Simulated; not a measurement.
Input file:

```
crystal:
  lattice:
    - [2.8172887974, 0.0, 0.0]
    - [-1.4086443937, 2.4398436697, 0.0]
    - [0.0, 0.0, 2.7495342821]
  atoms:
    - { symbol: Cu, position: [0.0, 0.0, 0.0] }
    - { symbol: O, position: [0.6666666667, 0.3333333333, 0.5] }
hamiltonian:
  xc: pbe
  pseudopotentials: { kind: paw, level: accurate }
kpoints:
  mp_grid: { grid: [11, 11, 10] }
scf:
  occupations: { method: fermi_dirac, width: 0.05 }
output:
  forces: true
  stress: true
  eigenvalues: true
  write_density: true
  write_potential: true
  elf: true
  volumetric_format: npy
```

Command:

```sh
dft run input.yaml --threads 2 --pin off --max-ram 5632MiB --backend cpu --events-out ev --progress --plain --runs-dir out
```

Below, planes, directions and counts refer to the conventional cell (a = 2.82 Å, b = 2.82 Å, c = 2.75 Å, α = 90.00°, β = 90.00°, γ = 120.00°).

Space group P-6m2; a generated structure, not necessarily the stable one; built by placing these elements on a known structure type; computed pressure about 3 GPa in this cell.

Computed with an electronic-structure code, Kohn-Sham DFT of a periodic cell, PBE, built-in PAW earlier set.

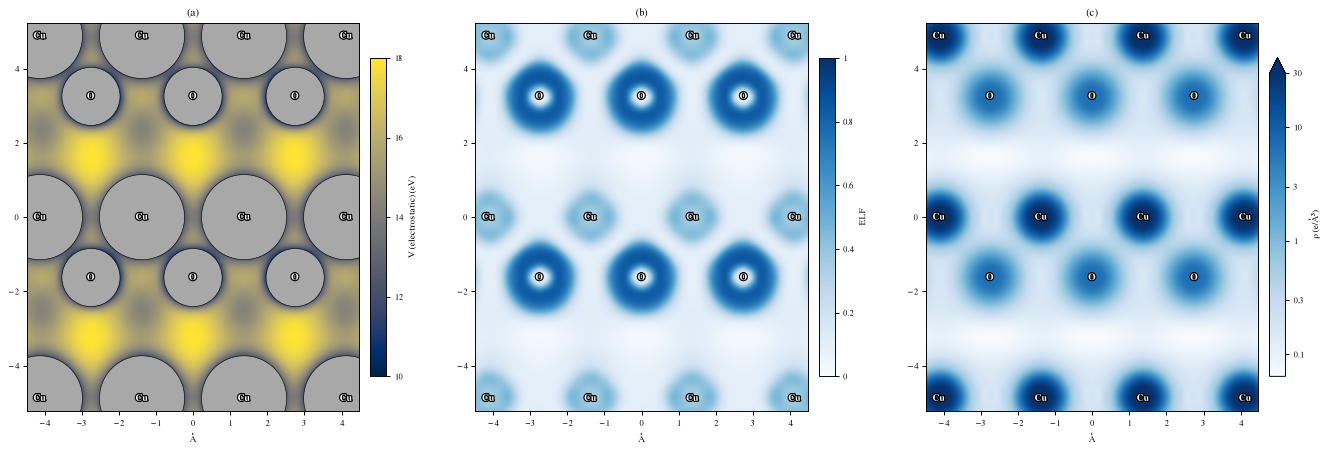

CuO. (a) electrostatic potential energy of an electron; (b) electron localisation function; (c) valence charge density (pseudo) on the (110) plane of the conventional cell. Grey discs cover the atomic cores in the potential map.

In a PAW calculation such maps are meaningful between the atoms, not at the nuclei.

Read the bonding off the picture.

Answer.
- The plane passes through Cu and O nuclei.
- Cu–O (2.13 Å): ρ is about 0.43 e/Å³ halfway; the ELF is about 0.15 at the midpoint (no shared electron pair shows on this line).
- Between the atoms the lowest density in this plane is 0.06 e/Å³.
- Outside the cores the potential energy rises away from the atoms and is highest about 1.6 Å from the nearest atoms; its zero is arbitrary.

Run time: the PBE single point behind this (2 atoms in its input) needed 9.7 s of wall time on 2 threads of Arm Neoverse V1, with a peak memory of 0.45 GiB. The host was shared with other jobs. The program was a development build.
